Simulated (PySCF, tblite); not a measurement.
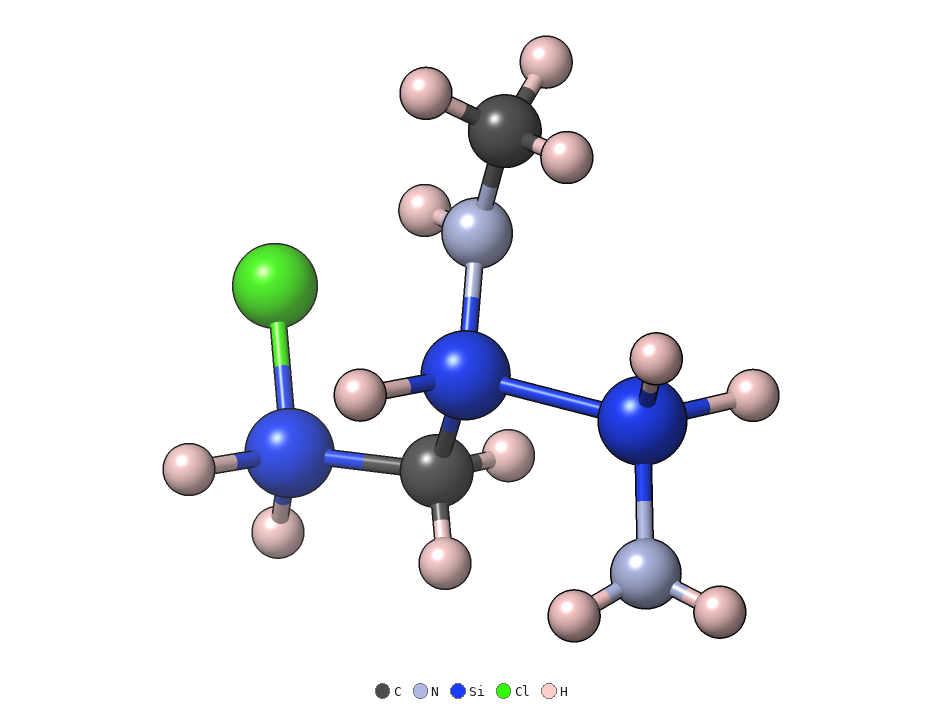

Rendered structure (ball-and-stick style).

The geometry was computed by an optimisation with GFN2-xTB. A GFN2-xTB frequency run at this geometry shows a minimum.

What is the molecular formula?

Answer. C₂H₁₃ClN₂Si₃, 21 atoms: 2 carbon, 13 hydrogen, 1 chlorine, 2 nitrogen and 3 silicon.

Does it have rings?

Answer. It has no ring.

What is its SMILES?

Answer. CN[Si@@H](C[SiH2]Cl)[SiH2]N

More results for the same structure follow; atom numbers are the same in all pictures, views and colours differ.

## NMR shielding

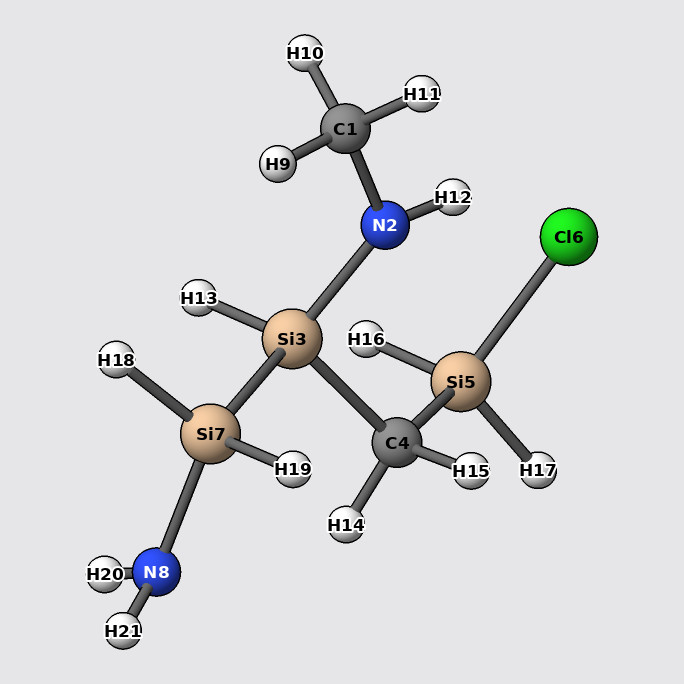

The questions are on isotropic NMR shieldings of the Si atoms. A GFN2-xTB frequency run at this geometry shows a minimum. Properties computed with GIAO PBE0/pcSseg-1 NMR shielding, non-relativistic, gas phase (PySCF 2.14.0).

List the isotropic NMR shieldings of the Si atoms.

```tsv
atom	σ (ppm)
Si3	375.5
Si5	358.9
Si7	406.9
```

## Charges

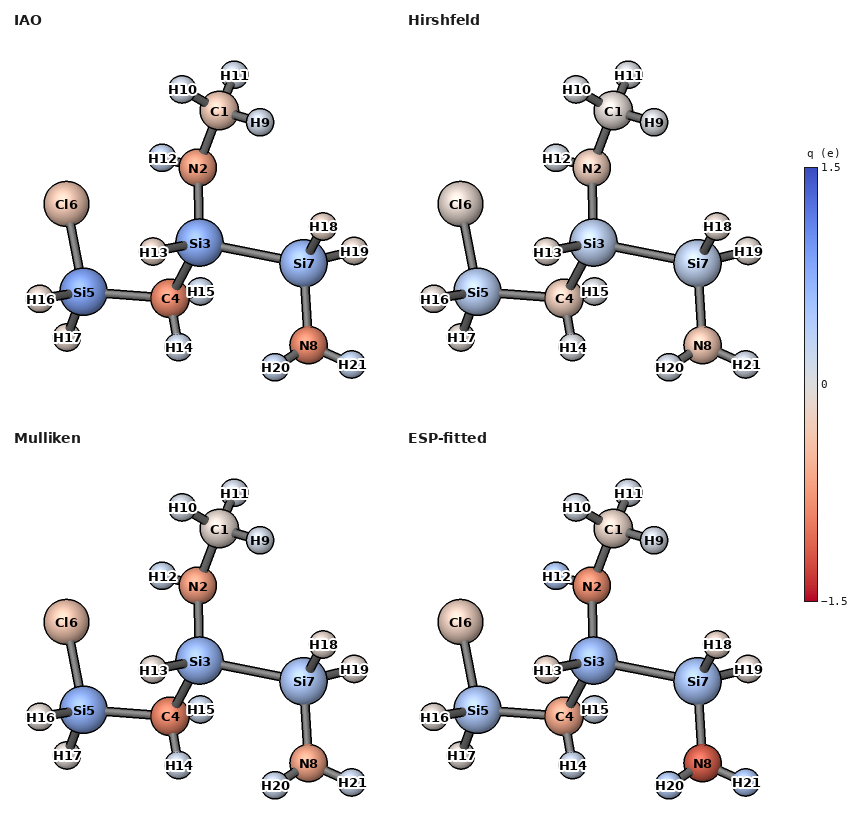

Atomic charges of one calculation by 4 schemes, on one colour scale. A GFN2-xTB frequency run at this geometry shows a minimum. Computed with PBE0/pcSseg-1 (PySCF 2.14.0).

On which atom do the schemes disagree most?

Answer. On N8 (from −1.10 to −0.32 e).

List the charges (e), one line for each set of equivalent atoms.

```tsv
atom	IAO	Hirshfeld	Mulliken	ESP-fitted
C1	−0.29	−0.07	−0.10	−0.16
N2	−0.68	−0.25	−0.70	−0.80
Si3	0.75	0.30	0.61	0.60
C4	−0.83	−0.25	−0.87	−0.60
Si5	0.81	0.35	0.70	0.46
Cl6	−0.32	−0.11	−0.35	−0.23
Si7	0.59	0.27	0.46	0.50
N8	−0.84	−0.32	−0.63	−1.10
H9	0.14	0.04	0.11	0.09
H10	0.12	0.03	0.10	0.09
H11	0.14	0.04	0.12	0.11
H12	0.25	0.08	0.21	0.43
H13	−0.16	−0.10	−0.09	−0.15
H14	0.17	0.04	0.17	0.19
H15	0.17	0.04	0.18	0.16
H16	−0.13	−0.08	−0.06	−0.08
H17	−0.12	−0.08	−0.07	−0.08
H18	−0.16	−0.10	−0.11	−0.16
H19	−0.12	−0.08	−0.08	−0.08
H20	0.25	0.11	0.19	0.39
H21	0.26	0.12	0.19	0.43
```

## Electronic properties

A GFN2-xTB frequency run at this geometry shows a minimum. Level of theory: PBE0/pcSseg-1, gas phase (PySCF 2.14.0).

Give the LUMO energy (Kohn–Sham orbital) at this level.

Answer. −0.32 eV.

What is the dipole moment?

Answer. 1.99 D.

What is the HOMO energy (Kohn–Sham orbital)?

Answer. −6.53 eV.

Mulliken values depend strongly on the basis set and can even reverse the polarity of a bond. The geometry is semi-empirical. Around Si such bond lengths and angles can be off by a tenth of an ångström or more and by several degrees, and values that hang on the shape move with them.

Wall time with 21 atoms in the input: PBE0/pcSseg-1 NMR shielding in PySCF, 60 s, on one thread of Arm Neoverse V2. The hosts were shared, so times are rough.
